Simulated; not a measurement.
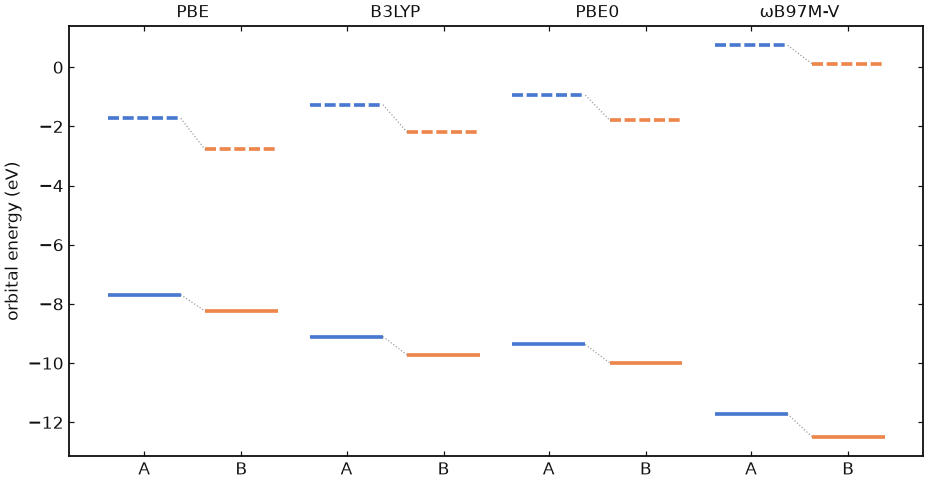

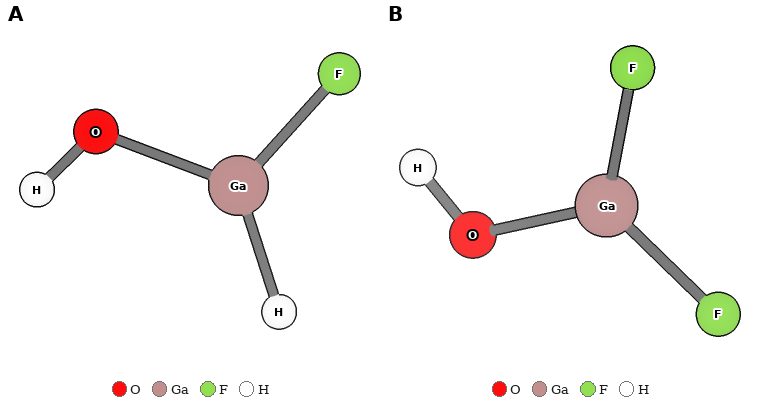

One change: A, GaH₂OF (SMILES [OH][GaH][F]), becomes B, GaHOF₂ (SMILES [OH][Ga]([F])[F]). H on Ga is replaced by F. HOMO (solid) and LUMO (dashed) computed in def2-TZVPP at PBE0-D4/def2-TZVP geometries, both minima by their frequencies, gas phase. Empty levels above zero depend strongly on the basis.

Q: What does the change do to HOMO and LUMO?

A: PBE: the HOMO falls by 0.55 eV, the LUMO falls by 1.05 eV, and the separation goes from 5.96 to 5.46 eV. B3LYP: the HOMO falls by 0.63 eV, the LUMO falls by 0.94 eV, and the separation goes from 7.84 to 7.53 eV. PBE0: the HOMO falls by 0.62 eV, the LUMO falls by 0.84 eV, and the separation goes from 8.42 to 8.21 eV. ωB97M-V: the HOMO falls by 0.77 eV, the LUMO falls by 0.62 eV, and the separation goes from 12.46 to 12.61 eV.

Q: Do the functionals agree on the effect?

A: They agree on the direction for both levels; the HOMO shift lies between −0.77 and −0.55 eV and the LUMO shift between −1.05 and −0.62 eV, while the separations themselves differ by up to 7.1 eV between functionals.
